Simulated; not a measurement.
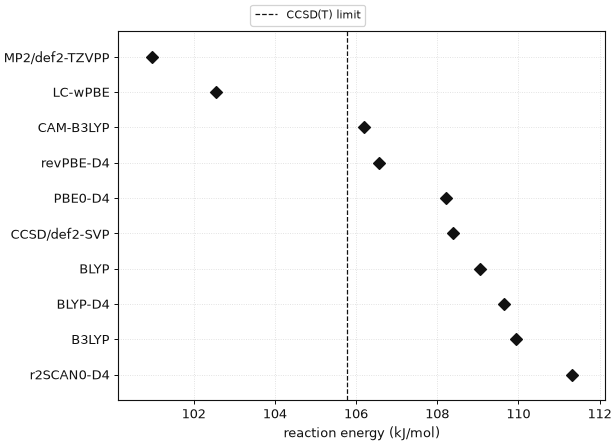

Electronic reaction energy of SnHBr₂F ([F][SnH]([Br])[Br]) + CH₄ (C) → CH₄BrFSn ([CH3][SnH]([F])[Br]) + HBr (Br) (SMILES in brackets) at several levels (functionals in def2-TZVPP unless a basis is named), isolated molecules at PBE0-D4 triple-zeta geometries, minima by their frequencies, no zero-point or thermal terms. The line is frozen-core CCSD(T) at the basis limit (MP2 extrapolated from triple and quadruple zeta, plus CCSD(T) less MP2 in a smaller set). No dispersion term is added to LC-wPBE, CAM-B3LYP, BLYP and B3LYP. The distance of MP2/def2-TZVPP and CCSD/def2-SVP to the limit includes basis error. Core potentials past Kr. The limit lies 7.7 kJ/mol from CCSD(T)/def2-TZVPP, so the line itself is uncertain by a part of that.

Q: What do zero-point energy and temperature add?

A: Zero-point change −8.9 kJ/mol; at 298.15 K and 1 bar the CCSD(T) limit plus thermal terms gives an enthalpy of reaction of 97.3 and a free energy of 93.0 kJ/mol (harmonic PBE0-D4 modes, ideal gas).

Q: Which level comes closest to the line (CCSD(T) limit), and which misses most?

A: Closest CAM-B3LYP (106.2 kJ/mol), against 105.8 kJ/mol; farthest r2SCAN0-D4 (111.3 kJ/mol).

Caveats: no scalar relativity up to krypton; outer-core shells are correlated without core-valence functions, which makes the correlated values less sure; spin-orbit coupling is left out, and with Sn it can shift these values.
